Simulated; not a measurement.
# Calculations on SiNH$_{4}$Cl

**1. Relaxation**

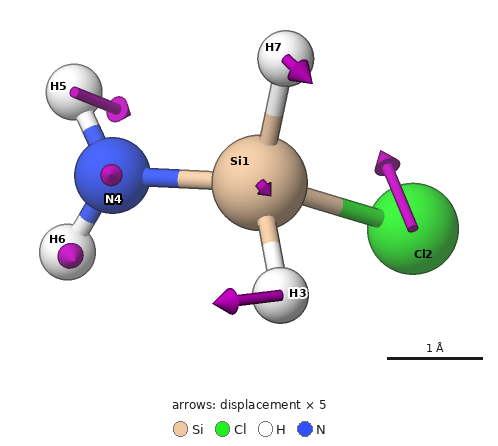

This is a relaxation of SiNH₄Cl. The starting structure is drawn; purple arrows show the displacements, 5 times their true length. The two geometries are superimposed by the best rigid fit.

Style: ball-and-stick. Shown at a tilt.

The run was meant to prepare an end point of a later path (reaction) calculation, from a guessed geometry; whether the relaxed structure still is that end point isn't judged here.

Theory: RKS PBE0-D4/def2-SVP. (no spin polarisation; force threshold 0.03 eV/Å; at most 50 steps)

What happened in the run?

Answer. The atom that moves furthest after the best rigid fit is Cl2 (0.22 Å). Largest moves by element: Cl 0.22 Å, H 0.20 Å, N 0.06 Å, Si 0.04 Å. Some distances before and after: Si1–H3 1.459 → 1.487 Å, Si1–Cl2 2.104 → 2.087 Å, Si1–N4 1.702 → 1.714 Å. Among the angles between lasting bonds that change: Cl2–Si1–H3 92.0° → 106.1°, H3–Si1–N4 114.0° → 108.4°, Si1–N4–H6 123.3° → 120.0°. After 5 geometry steps the energy has fallen by 0.148 eV. Largest force component: 0.89 eV/Å at the start, 0.015 eV/Å at the end. Cost: 8 s on 1 thread of Intel(R) Xeon(R) 6975P-C (Granite Rapids), on a shared host, peak memory 0.15 GiB.

**2. Relaxation**

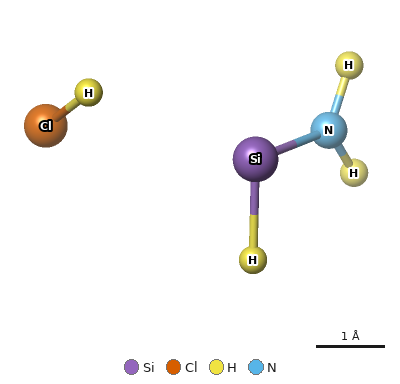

This is the input geometry for a relaxation of SiNH₄Cl. Style: ball-and-stick. Shown at a tilt.

The run was meant to prepare an end point of a later path (reaction) calculation, from a guessed geometry; whether the relaxed structure still is that end point isn't judged here.

Theory: RKS PBE0-D4/def2-SVP.

Input file:
```yaml
crystal:
  periodic: [false, false, false]
  atoms:
    - { symbol: Si, position_ang: [0.05149, 0.064158, -0.839883] }
    - { symbol: Cl, position_ang: [1.628102, -0.152826, 2.085653] }
    - { symbol: H, position_ang: [2.105224, -0.060038, 0.842868] }
    - { symbol: "N", position_ang: [-0.98465, 1.428969, -0.779984] }
    - { symbol: H, position_ang: [-1.957052, 1.424364, -0.490209] }
    - { symbol: H, position_ang: [-0.652044, 2.363582, -0.992922] }
    - { symbol: H, position_ang: [-1.02277, -0.93871, -0.412823] }
basis:
  gaussian: { orbitals: def2-SVP }
hamiltonian:
  xc: pbe0
  dispersion: d4
relax:
  f_tol: 0.03
  max_steps: 50
output:
  orbitals: {}
```

Run as
```bash
dft run input.yaml --threads 1 --pin off --max-ram 2048MiB --backend cpu --events-out ev --progress --plain --runs-dir out
```

**Predict the outcome.**

After 29 accepted moves (35 points after the start) the energy has fallen by 12.4 kJ/mol. Largest force component: 0.95 eV/Å at the start, 0.019 eV/Å at the end. The line search rejected the trial steps at points 7, 13, 18, 21, 30, 33 of the run, counted from 0. The forces were under the threshold at step 8 (counted from 0), but the run went on from there. The largest moves after the best rigid fit, 1.33 Å, are those of Cl2 and H6. By element the largest moves are Cl 1.33 Å, H 1.33 Å, Si 0.77 Å, N 0.49 Å. Some distances before and after: Cl2–H3 1.334 → 1.318 Å, Si1–N4 1.715 → 1.706 Å. Bond angles that change, for instance: Si1–N4–H6 121.9° → 119.5°. Cost: 41 s on 1 thread of Intel(R) Xeon(R) 6975P-C (Granite Rapids) (shared host), peak memory 0.15 GiB.

The structure at the end:

```xyz
7

Si   -0.3434   -0.4937   -0.4932
Cl    2.0558    1.0036    1.5740
H     1.4874    0.0014    0.9347
N    -0.7774    1.1547   -0.4271
H    -1.5597    1.6104   -0.8868
H    -0.2165    1.7995    0.1255
H    -1.4778   -0.9464   -1.4145
```

After the run, drawn alike:

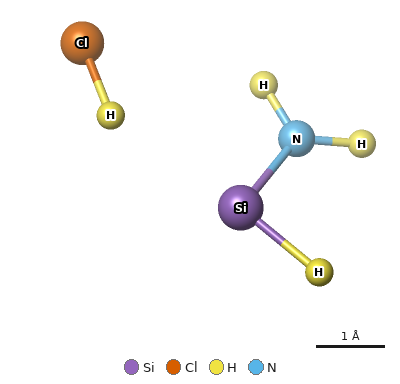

Limits of the set-up: the start holds two separate molecules, 2.7 Å apart at their closest, whose relative position is a soft coordinate.

**3. Path**

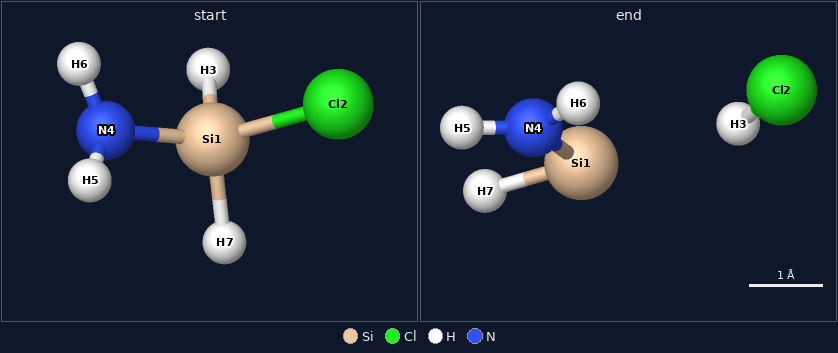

The two relaxed end points of a path for SiNH₄Cl. Style: ball-and-stick. Shown at a tilt.

Computed with RKS PBE0-D4/def2-SVP.

Set-up: 9 movable images; climbing image; force threshold 0.03 eV/Å; iteration limit 60.

Start:
```xyz
7

Si    0.2265    0.0593    0.0011
Cl    0.5126    0.0989    2.0684
H     1.5836    0.0999   -0.6044
N    -0.6854    1.3661   -0.6294
H    -1.6848    1.4122   -0.4633
H    -0.2813    2.2955   -0.6670
H    -0.5029   -1.2023   -0.2927
```

End:
```xyz
7

Si   -0.2176   -0.5151   -0.4856
Cl    1.9339    1.2369    1.6528
H     1.4947    0.1760    1.0065
N    -0.8156    1.0823   -0.4614
H    -1.6198    1.4525   -0.9586
H    -0.3448    1.7859    0.1033
H    -1.2626   -1.0890   -1.4444
```

### What barrier does the band find between them, and by what path?

The energy climbs by 63.9 kcal/mol to image 5 and then falls by 6.9 kcal/mol, so the end point sits at +57.0 kcal/mol. Breaking: Si1–Cl2 (2.09 → 2.68 at the top → 3.50 Å), Si1–H3 (1.49 → 1.65 at the top → 2.37 Å). Forming: Cl2–H3 (2.88 → 1.58 at the top → 1.32 Å). The band is converged. At the top, the vibrational analysis gives one imaginary mode (724i cm⁻¹), as a transition state must have.

Energies of the converged images:

| image | path (Å) | E (kcal/mol) |
| --- | --- | --- |
| 0 | 0.00 | 0.0 |
| 1 | 0.32 | 2.0 |
| 2 | 0.63 | 11.8 |
| 3 | 0.95 | 32.9 |
| 4 | 1.26 | 55.8 |
| 5 | 1.58 | 63.9 |
| 6 | 2.31 | 59.1 |
| 7 | 3.03 | 58.8 |
| 8 | 3.75 | 58.3 |
| 9 | 4.48 | 57.7 |
| 10 | 5.20 | 57.0 |

The geometry at the top of the path:

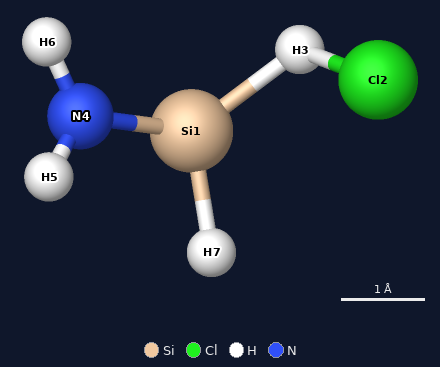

Cost: 3.8 min on 1 thread of Intel(R) Xeon(R) 6975P-C (Granite Rapids) (shared host), peak memory 0.14 GiB.
